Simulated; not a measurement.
H21ClO10: several calculations on one system

## 1. Relaxation

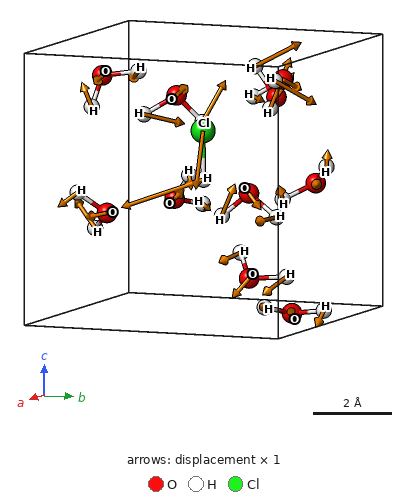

This is a relaxation of an amorphous cell of composition H₂₁ClO₁₀. The starting structure is drawn; orange arrows show the displacements, at their true length.

The picture is a ball-and-stick view of the cell of the calculation (origin shifted), seen slightly off an axis.

The cell holds 10 H2O + 1 HCl. The run prepares the start of a later molecular dynamics calculation, from a guessed geometry.

Theory: DFT PBEsol, scalar-relativistic, plane waves, PAW.

The input:
```yaml
accuracy: low
crystal:
  lattice:
    - [7.054004, 0.0, 0.0]
    - [0.0, 7.054004, 0.0]
    - [0.0, 0.0, 7.054004]
  atoms:
    - { symbol: O, position: [0.1126652, 0.7947394, 0.2114047] }
    - { symbol: H, position: [0.1348272, 0.9289393, 0.2301789] }
    - { symbol: H, position: [0.2324556, 0.7363444, 0.2444733] }
    - { symbol: O, position: [0.4942477, 0.7828323, 0.3845721] }
    - { symbol: H, position: [0.4076607, 0.7135115, 0.4655076] }
    - { symbol: H, position: [0.4496548, 0.9125074, 0.3915782] }
    - { symbol: O, position: [0.0880114, 0.3217215, 0.6064049] }
    - { symbol: H, position: [-0.0307721, 0.3834692, 0.5758935] }
    - { symbol: H, position: [0.1433634, 0.4020734, 0.7030122] }
    - { symbol: O, position: [0.0242846, 0.3031321, 0.9770615] }
    - { symbol: H, position: [-0.0214885, 0.3865219, 0.8780453] }
    - { symbol: H, position: [0.0793061, 0.1975054, 0.9087322] }
    - { symbol: O, position: [0.8541474, 0.6269044, 0.9661636] }
    - { symbol: H, position: [0.8583172, 0.5450476, 1.0763241] }
    - { symbol: H, position: [0.9859864, 0.6565163, 0.9417739] }
    - { symbol: O, position: [0.5350155, 0.2392891, 0.6031867] }
    - { symbol: H, position: [0.4496101, 0.1574133, 0.5335052] }
    - { symbol: H, position: [0.6064879, 0.1529455, 0.6824945] }
    - { symbol: O, position: [0.33932, 0.1402268, 0.0803173] }
    - { symbol: H, position: [0.3195013, 0.2745723, 0.1006092] }
    - { symbol: H, position: [0.4281253, 0.1351771, -0.0242837] }
    - { symbol: O, position: [0.7545761, 1.0232732, 0.1593343] }
    - { symbol: H, position: [0.8891269, 1.0478496, 0.1713893] }
    - { symbol: H, position: [0.7485165, 0.9046719, 0.0904123] }
    - { symbol: O, position: [0.7920264, 0.9050644, 0.7390105] }
    - { symbol: H, position: [0.7944702, 1.0151699, 0.6570101] }
    - { symbol: H, position: [0.7934726, 0.7988307, 0.6520304] }
    - { symbol: O, position: [0.1758841, 0.9143056, 0.7029793] }
    - { symbol: H, position: [0.2571152, 0.8177096, 0.6489056] }
    - { symbol: H, position: [0.2614602, 0.9919896, 0.7771087] }
    - { symbol: Cl, position: [0.3748169, 0.5521255, 0.901579] }
    - { symbol: H, position: [0.3661044, 0.5502131, 0.7203443] }
basis:
  ecutwfc: 420.0
kpoints:
  mp_grid: { grid: [1, 1, 1] }
hamiltonian:
  xc: pbesol
scf:
  occupations: { method: fermi_dirac, width: 0.05 }
  lower_state_search: "off"
relax:
  f_tol: 0.3
  max_steps: 15
  adjacent_minimum: "off"
output:
  write_density: true
  write_potential: true
  elf: true
  volumetric_format: npy
```

Run as
```bash
dft run input.yaml --threads 1 --pin off --max-ram 3072MiB --backend cpu --events-out ev --progress --plain --runs-dir out
```

> Atoms of which element are displaced furthest, and by how much?

Hydrogen: up to 2.25 Å, against 1.55 Å for chlorine.

> What did the optimiser do to the structure, and how much energy did it gain?

The largest move is that of H32, 2.25 Å roughly along [1 −2 −1]. By element the largest moves are H 2.25 Å, Cl 1.55 Å, O 0.81 Å. The lattice vectors keep their values. Among the contacts that change: O16–H32 2.629 → 1.006 Å, H17–O28 2.846 → 1.299 Å, Cl31–H32 1.280 → 2.004 Å, O16–H17 0.969 → 1.146 Å. New near contacts form: O16–H32 (2.63 → 1.01 Å). Near contacts open: Cl31–H32 (1.28 → 2.00 Å). Among the angles between lasting bonds that change: H20–O19–H21 104.0° → 112.7°, H17–O16–H18 104.0° → 109.1°, H2–O1–H3 104.0° → 101.0°. Over 14 geometry steps the energy falls by 196 meV per atom. Largest force component left free by the constraints: 0.74 eV/Å at the start, 0.27 eV/Å at the end. The run took of the order of 21 core-seconds on a shared host.

Limits of the set-up: the program's low-accuracy preset was used; the periodic images lie only 7.1 Å apart, so the values are limited by the cell's size.

## 2. Dynamics

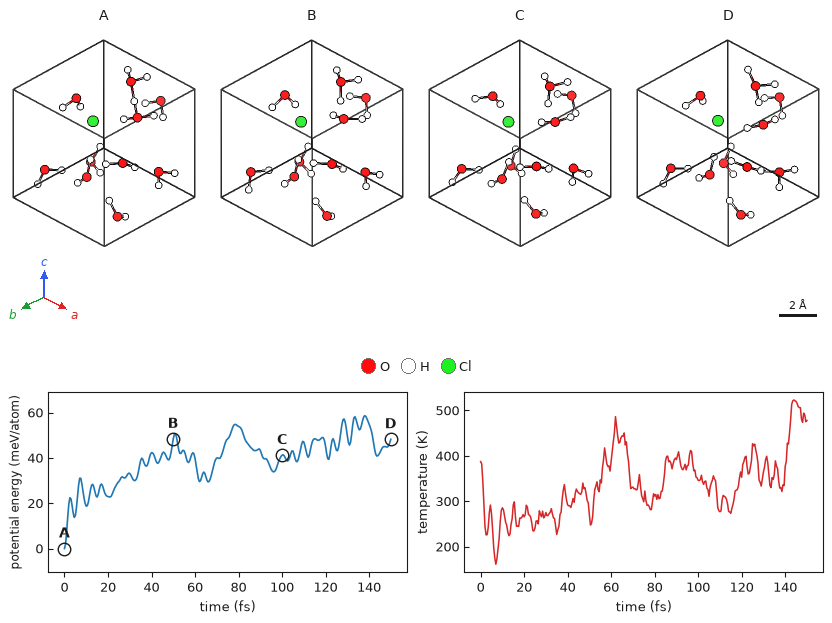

Molecular dynamics of a periodic cell with 10 H2O + 1 HCl at 1.025 g/cm³, 150 fs long. Frames (A at 0 fs, B at 50 fs, C at 100 fs, D at 150 fs) and the history of the run. The picture is a ball-and-stick view of the simulation cell, seen from a free direction.

All numbers below come from an electronic-structure code, DFT PBEsol, scalar-relativistic, plane waves, PAW. Settings: plane-wave cutoff 420 eV; k-point mesh 1 × 1 × 1; Fermi-Dirac smearing 0.05 eV; low-accuracy preset; Langevin thermostat (NVT); set temperature 400 K; time step 0.5 fs; friction 0.02 per fs.

Describe the run.

Answer. The mean temperature in the second half is 367 K (standard deviation 60 K). The potential energy in the second half lies on average 46.1 meV per atom above the first frame. Root-mean-square distances from the starting positions over the second half, with the common drift of all atoms taken out: H 0.37 Å, Cl 0.36 Å, O 0.31 Å. The heavy atoms stay within a fraction of a molecule's size of their starting places; so short a run doesn't tell a liquid from a solid. Bond changes: one H–O bond breaks at about 105 fs; 2 H–O bonds form between 122 fs and 137 fs.

Limits of the set-up: the program's low-accuracy preset was used; the periodic images lie only 7.1 Å apart, so the values are limited by the cell's size.

## 3. Dynamics

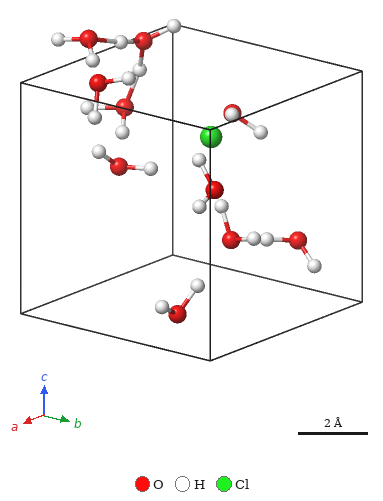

Starting frame of a dynamics run of a periodic cell with 10 H2O + 1 HCl at 1.025 g/cm³. It starts from the last geometry of an earlier run, with fresh velocities. The picture is a ball-and-stick view of the simulation cell, seen from a free direction.

Theory: DFT PBEsol, scalar-relativistic, plane waves, PAW.

The input:
```yaml
accuracy: low
crystal:
  lattice:
    - [7.054004, 0.0, 0.0]
    - [0.0, 7.054004, 0.0]
    - [0.0, 0.0, 7.054004]
  atoms:
    - { symbol: O, position: [0.13271831, 0.76671709, 0.25104639] }
    - { symbol: H, position: [0.15160811, 0.86820496, 0.16572278] }
    - { symbol: H, position: [0.25270413, 0.69801124, 0.27204985] }
    - { symbol: O, position: [0.50434108, 0.71171745, 0.33607958] }
    - { symbol: H, position: [0.48913174, 0.64897505, 0.46566064] }
    - { symbol: H, position: [0.51824845, 0.84295173, 0.37240573] }
    - { symbol: O, position: [0.04470018, 0.34994873, 0.69437305] }
    - { symbol: H, position: [-0.02387276, 0.44433982, 0.61327609] }
    - { symbol: H, position: [0.15431498, 0.43552775, 0.7336068] }
    - { symbol: O, position: [-0.14869012, 0.28920908, 1.01760407] }
    - { symbol: H, position: [-0.18157442, 0.42280612, 1.05665445] }
    - { symbol: H, position: [-0.08274384, 0.32369051, 0.89224387] }
    - { symbol: O, position: [0.80853541, 0.67285572, 1.08438458] }
    - { symbol: H, position: [0.72196049, 0.70987224, 1.1930004] }
    - { symbol: H, position: [0.93592659, 0.69339898, 1.15201957] }
    - { symbol: O, position: [0.51687246, 0.13032881, 0.53850065] }
    - { symbol: H, position: [0.35743517, 0.02032257, 0.62374354] }
    - { symbol: H, position: [0.62288763, 0.10931845, 0.62562369] }
    - { symbol: O, position: [0.27445569, 0.06562895, 0.00773232] }
    - { symbol: H, position: [0.19545952, 0.16243108, 0.0719441] }
    - { symbol: H, position: [0.42527744, 0.06601864, 0.04092684] }
    - { symbol: O, position: [0.60138189, 1.03783877, 0.09456502] }
    - { symbol: H, position: [0.70030829, 1.13878754, 0.04640299] }
    - { symbol: H, position: [0.63218929, 0.9027186, 0.07185614] }
    - { symbol: O, position: [0.83194701, 0.88764536, 0.67154855] }
    - { symbol: H, position: [0.95736123, 0.90803468, 0.63534904] }
    - { symbol: H, position: [0.8230601, 0.79848847, 0.78102862] }
    - { symbol: O, position: [0.2436544, 0.94137216, 0.68685871] }
    - { symbol: H, position: [0.32133449, 0.80704265, 0.67716143] }
    - { symbol: H, position: [0.21945651, 1.00056311, 0.85571343] }
    - { symbol: Cl, position: [0.43920358, 0.55412269, 0.73363314] }
    - { symbol: H, position: [0.46346612, 0.25532152, 0.54122552] }
basis:
  ecutwfc: 250.0
kpoints:
  mp_grid: { grid: [1, 1, 1] }
hamiltonian:
  xc: pbesol
scf:
  occupations: { method: fermi_dirac, width: 0.05 }
  lower_state_search: "off"
md:
  timestep: 0.75
  n_steps: 200
  ensemble: nvt_langevin
  temperature: 400.0
  initial_velocities: maxwell_boltzmann
  seed: 524075
  friction: 0.005
```

Launched with:
```bash
dft run input.yaml --threads 1 --pin off --max-ram 3072MiB --backend cpu --events-out ev --progress --plain --runs-dir out
```

> What does the trajectory do?

The mean temperature in the second half is 373 K (standard deviation 42 K). The potential energy in the second half lies on average 8.4 meV per atom below the first frame. Root-mean-square distances from the starting positions over the second half, with the common drift of all atoms taken out: H 0.60 Å, O 0.40 Å, Cl 0.17 Å. The heavy atoms stay within a fraction of a molecule's size of their starting places; so short a run doesn't tell a liquid from a solid. Bond changes: 3 H–O bonds break between 31 fs and 40 fs; one H–O contact opens and closes in turn. The plane-wave cutoff is below what these potentials need, so energies and forces are off.

Along the run (each row but the first and the last is the mean over the interval that it begins):

```csv
time (fs),potential energy (meV/atom),T (K)
0.0,0.0,388
18.8,-4.4,377
37.5,-5.2,406
56.2,-7.9,407
75.0,-5.6,372
93.8,-10.4,373
112.5,-8.8,374
131.2,-8.9,375
150.0,-2.9,328
```

The paths of the atoms:

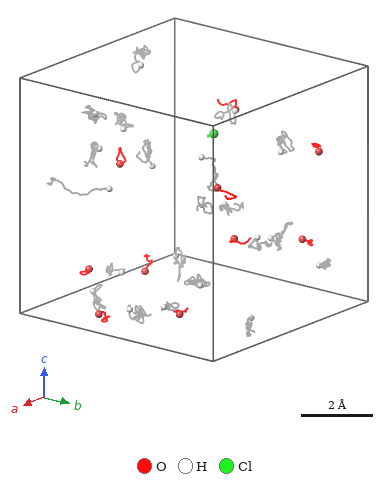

Limits of the set-up: the cutoff lies below the recommended one; the program's low-accuracy preset was used; the periodic images lie only 7.1 Å apart, so the values are limited by the cell's size.

The run took of the order of 2.4 core-minutes on a shared host.
